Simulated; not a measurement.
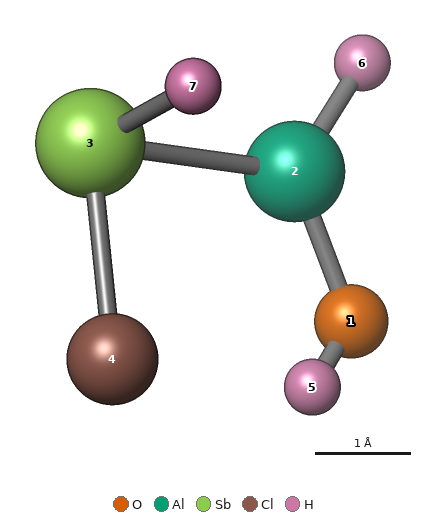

Fig. 1: The input geometry (ball-and-stick view, seen at a tilt; atoms are numbered from 1 in the order of the input). Sticks mark near contacts. Bond lengths as drawn: Al–H 1.58 Å, Al–O 1.69 Å, Al–Sb 2.68 Å, Cl–Sb 2.39 Å, H–O 0.96 Å and H–Sb 1.72 Å.

# AlSbH$_{3}$ClO: single-point calculation

The run: single-point calculation of AlSbH$_{3}$ClO, SMILES [OH][AlH][SbH][Cl]. Method and program: RKS CAM-B3LYP/x2c-TZVPPall.

The geometry comes from this level: PBE0-D4/def2-TZVP.

## Input
```yaml
crystal:
  periodic: [true, true, true]
  atoms:
    - {symbol: O, position_ang: [-1.090138, 1.314111, -0.644217]}
    - {symbol: Al, position_ang: [-0.011858, 0.939711, 0.602734]}
    - {symbol: Sb, position_ang: [0.590841, -1.660265, 0.843577]}
    - {symbol: Cl, position_ang: [-0.618895, -2.090459, -1.170095]}
    - {symbol: H, position_ang: [-1.395380, 0.613387, -1.224870]}
    - {symbol: H, position_ang: [0.530053, 2.106482, 1.519210]}
    - {symbol: H, position_ang: [2.056477, -1.290967, 0.027963]}
basis:
  gaussian: {orbitals: x2c-TZVPPall}
hamiltonian: {xc: {name: CAM-B3LYP}}
scf: {lower_state_search: off}
```

Launched with:
```bash
dft run in.yaml --threads 2 --pin off --events-out ev --progress --plain --max-ram 4352MiB
```

## Log
```
Error: YAML parse error: error: line 2 column 3: crystal: missing field `lattice` (a structure is typed as `lattice` and `atoms`, a molecule's as `atoms` in Å alone, or read from a run's directory, `checkpoint`)
 --> <input>:2:3
  |
1 | crystal:
2 |   periodic: [true, true, true]
  |   ^ crystal: missing field `lattice` (a structure is typed as `lattice` and `atoms`, a molecule's as `atoms` in Å alone, or read from a run's directory, `checkpoint`)
3 |   atoms:
4 |     - {symbol: O, position_ang: [-1.090138, 1.314111, -0.644217]}
  |
```

## What the run reported

| quantity | value |
| --- | --- |
| outcome | refused by the program |
| hardware | 2 threads of Arm Neoverse V1, 23 GiB of memory available, shared host |

## Diagnosis

A setting was made wrong on purpose: periodic. The program refused the input: “YAML parse error: error: line 2 column 3: crystal: missing field `lattice` (a structure is typed as `lattice` and `atoms`, a molecule's as `atoms` in Å alone, or read from a run's directory, `checkpoint`) --> <input>:2:3 | 1 | crystal: 2 | periodic: [true, true, true] | ^ crystal: missing field `lattice` (a structure …”

Timing: the run behind this (7 atoms in its input) lasted 0.05 s of wall time on 2 threads of Arm Neoverse V1. The machine was shared, and the program was a development build.
